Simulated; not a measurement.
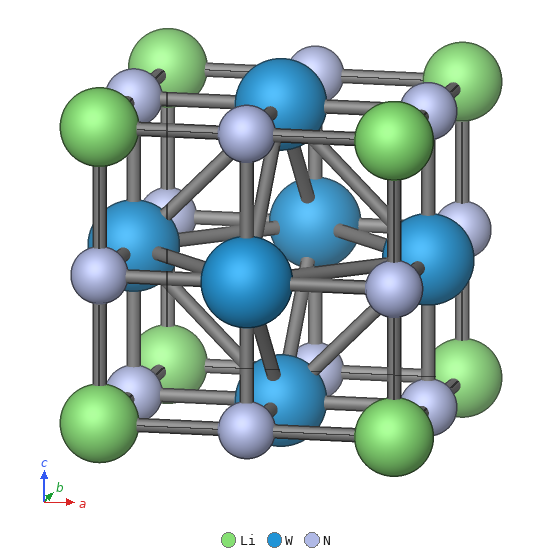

Structure drawing (ball-and-stick), viewed slightly off an axis. The edges of the conventional unit cell are marked.

LiW3N3, space group Pm-3m (No. 221), a = 4.173 Å, b = 4.173 Å, c = 4.173 Å, α = 90.00°, β = 90.00°, γ = 90.00°. The cell started as a structure type filled with these elements by a generator (whether the compound takes this form wasn't checked). Earlier steps of the study may have refined or changed the cell and positions. The program was used for an electronic-structure calculation on it.

This one geometry was computed with an electronic-structure code (DFT, plane waves, PAW) at three levels of theory: PBE with spin-orbit coupling, PBE and r2SCAN.

Which level gives the highest pressure at this volume, and what does that say about its equilibrium volume?

Answer. Highest: PBE with spin-orbit coupling (-0.1 GPa) and PBE (0.0 GPa), which points to the largest equilibrium volume. Lowest, with the smallest volume: r2SCAN (-5.0 GPa). Levels within 0.5 GPa of each other can't be told apart.

How does the band gap change with the level of theory?

Answer. All levels give a metal.

Collect the results in a table.

Answer.
| level | cutoff (eV) | k-mesh of the run's cell | gap (eV) | pressure (GPa) |
| --- | --- | --- | --- | --- |
| PBE with spin-orbit coupling | 420 | 10×10×10 | metal | -0.1 |
| PBE | 420 | 10×10×10 | metal | 0.0 |
| r2SCAN | 500 | 10×10×10 | metal | -5.0 |

Gaps are taken on the k-mesh, the band path or extra points of each run.

Wall-clock times with 7 atoms in the input: PBE single point, 25 s; r2SCAN single point, 36 s; PBE single point with spin-orbit coupling, 48 s. They ran on 4 threads of Arm Neoverse V1. Launch command: `dft run input.yaml --threads 4 --pin off --max-ram 8192MiB --backend cpu --events-out ev --progress --plain --runs-dir out`. The times give a sense of scale, and aren't a controlled comparison. The hosts were shared with other jobs. The program was a development build.
